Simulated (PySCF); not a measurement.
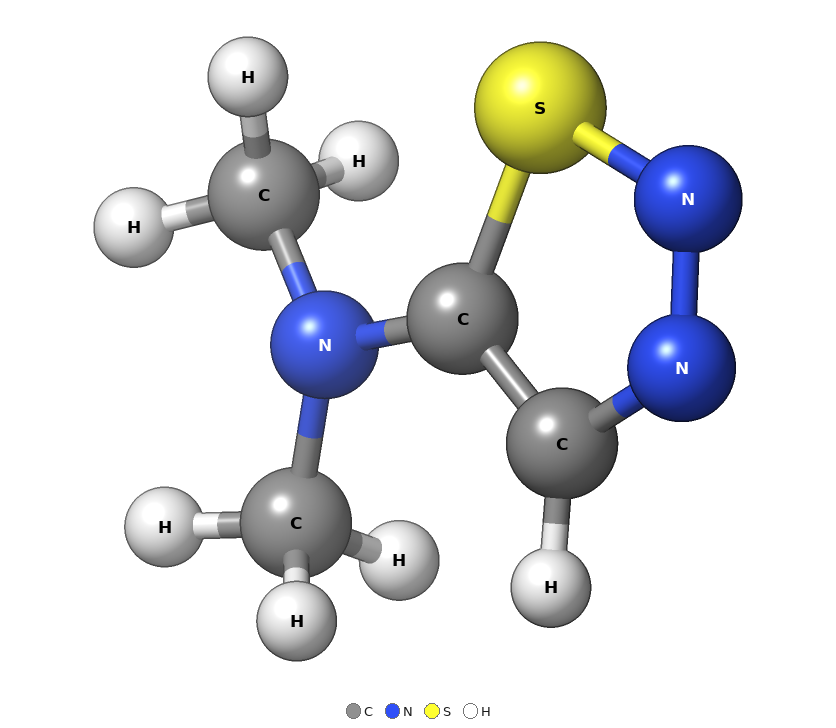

Computed geometry: GFN2-xTB optimisation. No frequency run is at hand to confirm it as a minimum. Level of theory: B3LYP/def2-SVPD, gas phase (PySCF 2.14.0). Excitations: vertical, linear response.

Computed properties:

The species is C₄H₇N₃S (`CN(C)c1cnns1`).
- dipole moment: 6.10 D
- HOMO energy (Kohn–Sham orbital): −6.18 eV
- LUMO energy (Kohn–Sham orbital): −1.05 eV
- HOMO–LUMO gap: 5.13 eV
- mean static polarisability: 90.0 bohr³
- lowest vertical singlet excitation: 4.28 eV
- its oscillator strength: 0.002
- brightest of the 8 lowest singlets: 4.72 eV
- its oscillator strength: 0.17

The TDDFT B3LYP/def2-SVPD run behind this (15 atoms in its input) took 45 s of wall time on one thread of Arm Neoverse V2, with a peak memory of 0.91 GiB. The host was shared with other jobs.
